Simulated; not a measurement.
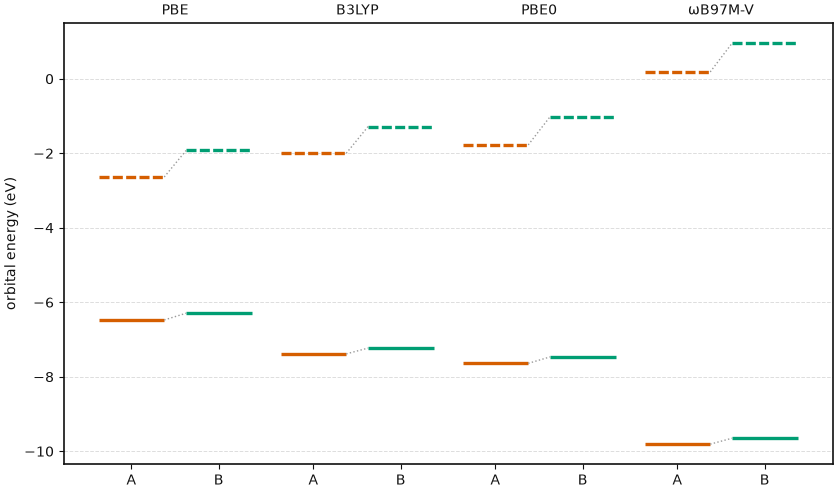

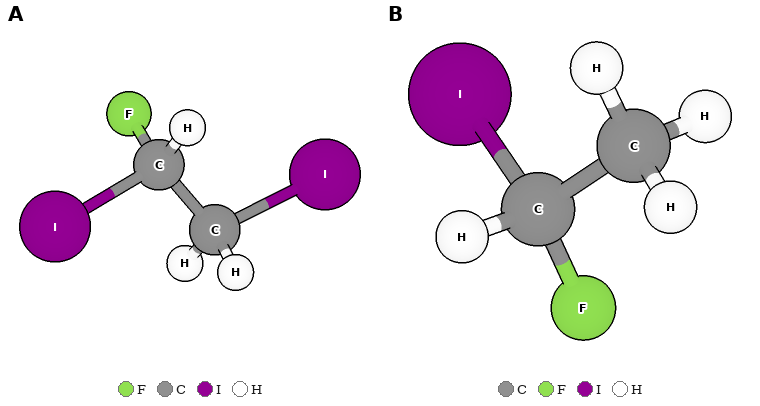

One change: A, C₂H₃FI₂ (SMILES F[C@@H](I)CI), becomes B, C₂H₄FI (SMILES C[C@H](F)I). I on C is replaced by H. HOMO (solid) and LUMO (dashed) computed in def2-TZVPP at PBE0-D4/def2-TZVP geometries, both minima by their frequencies, gas phase. Empty levels above zero depend strongly on the basis.

> What does the change do to HOMO and LUMO?

PBE: the HOMO rises by 0.18 eV, the LUMO rises by 0.71 eV, and the separation goes from 3.84 to 4.37 eV. B3LYP: the HOMO rises by 0.16 eV, the LUMO rises by 0.72 eV, and the separation goes from 5.39 to 5.95 eV. PBE0: the HOMO rises by 0.17 eV, the LUMO rises by 0.76 eV, and the separation goes from 5.86 to 6.45 eV. ωB97M-V: the HOMO rises by 0.16 eV, the LUMO rises by 0.77 eV, and the separation goes from 9.99 to 10.60 eV.

> Do the functionals agree on the effect?

They agree on the direction for both levels; the HOMO shift lies between 0.16 and 0.18 eV and the LUMO shift between 0.71 and 0.77 eV, while the separations themselves differ by up to 6.2 eV between functionals.

Note: core potentials past krypton; spin-orbit coupling is left out, and with I it can shift these values; one conformer of each flexible molecule.
